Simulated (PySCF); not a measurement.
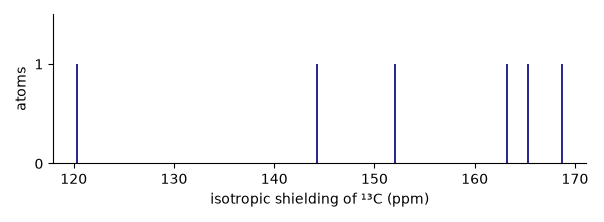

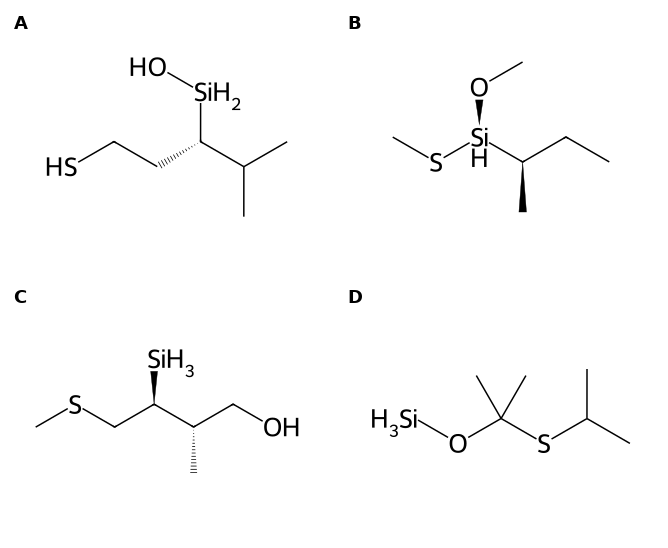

The sticks are computed shieldings of one of the molecules, for one fixed geometry (GFN2-xTB) with near-equal lines merged to their mean. Low shielding means a high chemical shift. Method: GIAO PBE0/pcSseg-1 NMR shielding, non-relativistic, gas phase (PySCF 2.14.0).

Which molecule gives this pattern?

C, `CSC[C@@H]([SiH3])[C@@H](C)CO`. Its 6 C atoms give lines at 120.4, 144.3, 152.0, 163.2, 165.4, 168.7 ppm.

The geometry is semi-empirical. Around Si such bond lengths and angles can be off by a tenth of an ångström or more and by several degrees, and values that hang on the shape move with them.

Cost: 4 timed runs behind this (PBE0/pcSseg-1 NMR shielding; inputs of 25 atoms) took 63 to 65 s of wall time each, on one thread of Arm Neoverse V1. The hosts were shared with other jobs, which can slow a run.
